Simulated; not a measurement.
**Single-point calculation of AlAs**

- system: AlAs (slab, 4 atoms in the cell)
- method: DFT, PBE, dispersion d3bj, paw_fr, spin-orbit coupling, PAW set soft_1

The run did not end well.

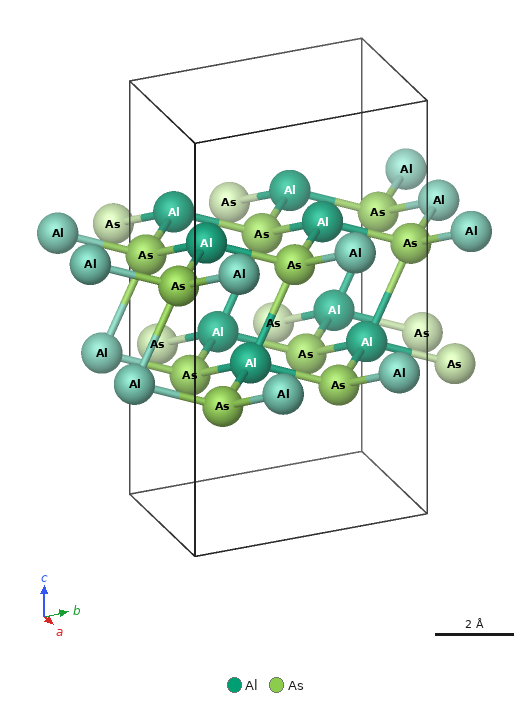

**Figure 1.** The input geometry (ball-and-stick view of the 2 × 2 repeat of the cell, with the vacuum cut short, seen slightly off an axis; neighbours outside the cell are drawn fainter). An atom can appear more than once, as a periodic image. Near neighbours in the periodic cell (some may lie outside the picture): Al has 4 As at 2.43 to 2.79 Å; As has 3 Al at 2.43 Å; Al has 3 As at 2.43 Å; As has 4 Al at 2.43 to 2.79 Å.

## Outcome

```tsv
quantity	value
outcome	stopped at the time limit
hardware	1 thread of Arm Neoverse V2, 24 GiB of memory available, shared host
wall time	74 s
peak memory	0.91 GiB
```

## What went wrong

Settings chosen away from the usual ones: hamiltonian.pseudopotentials set to {"kind": "paw_fr"}; magnetization set to {"noncollinear": true, "spin_orbit": true}. The run was cut off by its time limit, so the output is incomplete.

## Input
```yaml
crystal:
  lattice:
    - [4.0381638309, 0.0, 0.0]
    - [-2.0190819154, 3.4971524622, 0.0]
    - [0.0, 0.0, 18.4172773539]
  atoms:
    - { symbol: Al, position: [0.3333333334, 0.6666666667, 0.2816280628] }
    - { symbol: As, position: [0.6666666667, 0.3333333333, 0.2443357894] }
    - { symbol: Al, position: [0.1666666666, 1.3333333333, 0.4560963415] }
    - { symbol: As, position: [0.5, 1.0, 0.4195062307] }
basis:
  ecutwfc: 420
kpoints:
  mp_grid: { grid: [9, 9, 1] }
hamiltonian:
  xc: pbe
  pseudopotentials: { kind: paw_fr, paw: { folder: soft_1 } }
  dispersion: d3bj
scf:
  occupations: { method: gaussian, width: 0.05 }
output:
  forces: true
  eigenvalues: true
efield:
  axis: 3
  dipole_correction: true
  ramp_width: 0.04
magnetization:
  noncollinear: true
  spin_orbit: true
```

Run as:
```bash
dft run input.yaml --threads 1 --pin off --max-ram 3072MiB --backend cpu --events-out ev --progress --plain --runs-dir out
```

## Output
```
Engine: dft, aarch64-unknown-linux-gnu
Pseudopotentials: kind: paw_fr
Pseudopotential: Al, paw, valence charge 3, recommended cutoff 420 eV (normal), [file]
Pseudopotential: As, paw, valence charge 15, recommended cutoff 420 eV (normal), [file]
Functional definition: PBE
  parameter kappa = 0.804
  parameter beta = 0.06672455060314922
  exchange = pbe_x(kappa = kappa, mu = beta*pi^2/3)
  correlation = pbe_c(beta = beta)
non-collinear run that drives no moment, with spin-orbit: no starting moment large enough to seed its density (crystal.atoms[].spin), no starting occupations that ask for one, no magnetisation constraint and no magnetic field, so the semilocal B_xc is pinned to zero
Crystal: 4 atoms, lattice volume = 260.090 Å³
Basis set: ecut = 420 eV, 5125 PW (Γ), exchange–correlation on 54×54×250 points (8 copies of the dense FFT grid, shifted against one another)
Bands: 44, of which v1, the nominal top of the filled ones, is band 36 counted from 1 (35 counted from 0)
Symmetry: 2 space group operations + 2 with time reversal
Space group: Cm (ITA 8), of the structure as read, at distance tolerance 6.4e-5 Å
k-points: 25 of 81 (time reversal used)
Projection manifold: j_resolved (fully-relativistic pseudo-atomic orbitals)
Non-local potential: Al, projectors of the file, resolved by j, l = 0: 2, l = 1: 4, l = 2: 2
Non-local potential: As, projectors of the file, resolved by j, l = 0: 2, l = 1: 4, l = 2: 6, l = 3: 2
PAW form: soft (Blöchl's): semilocal exchange-correlation on the pseudo side does not see the compensation charge
PAW one-centre angular grid: Al, 110 points (default); XC on 64 Gauss nodes
PAW one-centre angular grid: As, 590 points (default); XC on 96 Gauss nodes
Initial density: superposition of atomic densities (neutral atoms: chi_scale 0, normalization atom)
Initial wavefunctions: pseudopotential atomic-orbital guess
Functional: x = pbe(κ = 0.804, μ = 0.2195149727645171), c = pbe(β = 0.06672455060314922)
SCF iter   1: F=—  HF=-10789.240950 eV  |F-HF|=—  |Δ(HF+E_count)|=         —  Δρ=2.39e-2  dr2=4.64e0  dr2_m=0.00e0 (ungated)  ethr=3.10e-3  |M|=0.00e0 ∫|m|=0.00e0 μB  |m|>n=0.0e0 m-floor=0.0e0 τ_xc=0.0e0  β_m=0.30  p=-0.000 e·Å  D=-5.56e-7 V/Å  ΔV_dip=0.00 eV  dr2_dipole=1.13e0  V_vac-E_F(+/−)=5.79/5.79 eV  ⟨swp⟩=8.3  Hψ=5674  notcnv=0
efield: sawtooth ramp at fractional position 0.8302 (placed from the atoms, in the widest stretch of the axis that holds none; the zero of the levels goes with the place), width 0.0400; the density the first Hamiltonian is built on has a dipole p = -0.000 e·Å; the dipole correction subtracts the counter field D = -5.56e-7 V/Å, which shifts the + side's vacuum level by +0.00 eV against the − side's; the planar-averaged density in the ramp window peaks in size at 3.8e-7 e/Å³
preconditioner: auto → Resta (q_TF=auto, 1.962 Å⁻¹)  ε∞=2.4  [insulator: Δε(μ)=1.289 eV  Ē_g=7.913 eV  σ=0.050 eV  W_gap=1.00  n_scr=40 (ndim 8)  ℏωp=9.2 eV  f_vac=0.565  D(μ)=0.00/eV (n_scr^D=0)  ε∞_Penn≈2.4  vacuum switching on, ρ_ref=4.5e-3 e/Å³]
spin=Noncollinear: Resta preconditioning applied to the charge; magnetization (m_x, m_y, m_z) channels mix plain (no charge-response kernel on spin).
SCF iter   2: F=—  HF=-10788.674689 eV  |F-HF|=—  |Δ(HF+E_count)|=   5.66e-1  Δρ=1.49e-2  dr2=2.36e0  dr2_m=0.00e0 (ungated)  ethr=3.10e-3  |M|=0.00e0 ∫|m|=0.00e0 μB  |m|>n=0.0e0 m-floor=0.0e0 τ_xc=0.0e0  β_m=0.27  p=0.240 e·Å  D=1.67e-1 V/Å  ΔV_dip=-3.08 eV  dr2_dipole=9.00e-1  V_vac-E_F(+/−)=3.72/6.79 eV  ⟨swp⟩=3.8  Hψ=1780  notcnv=0  defer=88
SCF iter   3: F=—  HF=-10788.531704 eV  |F-HF|=—  |Δ(HF+E_count)|=   1.43e-1  Δρ=1.29e-2  dr2=9.54e-1  dr2_m=0.00e0 (ungated)  ethr=3.10e-3  |M|=0.00e0 ∫|m|=0.00e0 μB  |m|>n=0.0e0 m-floor=0.0e0 τ_xc=0.0e0  β_m=0.35  p=0.095 e·Å  D=6.63e-2 V/Å  ΔV_dip=-1.22 eV  dr2_dipole=1.77e-1  V_vac-E_F(+/−)=4.51/5.73 eV  ⟨swp⟩=3.0  Hψ=1542  notcnv=0  defer=78
SCF iter   4: F=—  HF=-10788.387085 eV  |F-HF|=—  |Δ(HF+E_count)|=   1.45e-1  Δρ=5.68e-3  dr2=1.08e-1  dr2_m=0.00e0 (ungated)  ethr=2.65e-3  |M|=0.00e0 ∫|m|=0.00e0 μB  |m|>n=0.0e0 m-floor=0.0e0 τ_xc=0.0e0  β_m=0.39  p=0.143 e·Å  D=9.92e-2 V/Å  ΔV_dip=-1.83 eV  dr2_dipole=1.64e-4  V_vac-E_F(+/−)=3.86/5.69 eV  ⟨swp⟩=2.6  Hψ=1310  notcnv=0  defer=80
SCF iter   5: F=—  HF=-10788.369933 eV  |F-HF|=—  |Δ(HF+E_count)|=   1.72e-2  Δρ=2.01e-3  dr2=2.31e-2  dr2_m=0.00e0 (ungated)  ethr=3.01e-4  |M|=0.00e0 ∫|m|=0.00e0 μB  |m|>n=0.0e0 m-floor=0.0e0 τ_xc=0.0e0  β_m=0.52  p=0.143 e·Å  D=9.97e-2 V/Å  ΔV_dip=-1.84 eV  dr2_dipole=7.47e-3  V_vac-E_F(+/−)=3.63/5.47 eV  ⟨swp⟩=3.3  Hψ=1509  notcnv=0  defer=88
SCF iter   6: F=—  HF=-10788.368981 eV  |F-HF|=—  |Δ(HF+E_count)|=   9.51e-4  Δρ=5.63e-4  dr2=1.73e-3  dr2_m=0.00e0 (ungated)  ethr=6.41e-5  |M|=0.00e0 ∫|m|=0.00e0 μB  |m|>n=0.0e0 m-floor=0.0e0 τ_xc=0.0e0  β_m=0.59  p=0.128 e·Å  D=8.91e-2 V/Å  ΔV_dip=-1.64 eV  dr2_dipole=2.54e-4  V_vac-E_F(+/−)=3.67/5.31 eV  ⟨swp⟩=2.0  Hψ=1283  notcnv=0  defer=88
SCF iter   7: F=—  HF=-10788.369203 eV  |F-HF|=—  |Δ(HF+E_count)|=   2.22e-4  Δρ=1.80e-4  dr2=2.78e-4  dr2_m=0.00e0 (ungated)  ethr=4.82e-6  |M|=0.00e0 ∫|m|=0.00e0 μB  |m|>n=0.0e0 m-floor=0.0e0 τ_xc=0.0e0  β_m=0.61  p=0.128 e·Å  D=8.91e-2 V/Å  ΔV_dip=-1.64 eV  dr2_dipole=6.82e-5  V_vac-E_F(+/−)=3.64/5.29 eV  ⟨swp⟩=2.0  Hψ=1329  notcnv=0  defer=88
SCF iter   8: F=—  HF=-10788.369238 eV  |F-HF|=—  |Δ(HF+E_count)|=   3.48e-5  Δρ=4.23e-5  dr2=7.61e-6  dr2_m=0.00e0 (ungated)  ethr=7.71e-7  |M|=0.00e0 ∫|m|=0.00e0 μB  |m|>n=0.0e0 m-floor=0.0e0 τ_xc=0.0e0  β_m=0.69  p=0.129 e·Å  D=8.94e-2 V/Å  ΔV_dip=-1.65 eV  dr2_dipole=1.20e-6  V_vac-E_F(+/−)=3.64/5.28 eV  ⟨swp⟩=2.0  Hψ=1320  notcnv=0  defer=88
SCF iter   9: F=—  HF=-10788.369237 eV  |F-HF|=—  |Δ(HF+E_count)|=   1.43e-6  Δρ=1.06e-5  dr2=6.34e-7  dr2_m=0.00e0 (ungated)  ethr=2.11e-8  |M|=0.00e0 ∫|m|=0.00e0 μB  |m|>n=0.0e0 m-floor=0.0e0 τ_xc=0.0e0  β_m=0.84  p=0.128 e·Å  D=8.93e-2 V/Å  ΔV_dip=-1.64 eV  dr2_dipole=1.30e-7  V_vac-E_F(+/−)=3.63/5.28 eV  ⟨swp⟩=2.0  Hψ=1468  notcnv=0  defer=88
```

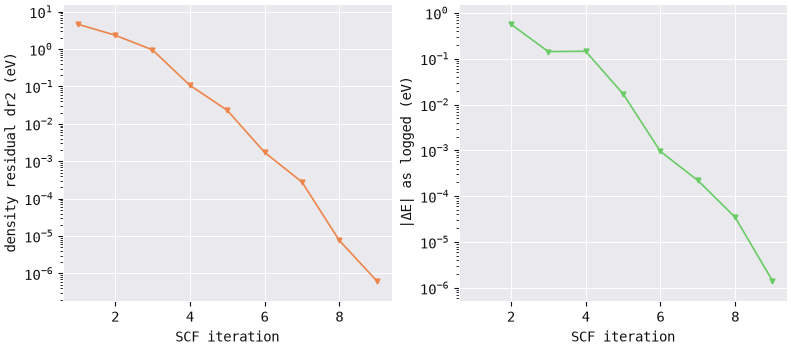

**Figure 2.** Convergence of the self-consistent field: density residual dr2 and size of the energy change against the SCF iteration. The run ended after 9 iterations.
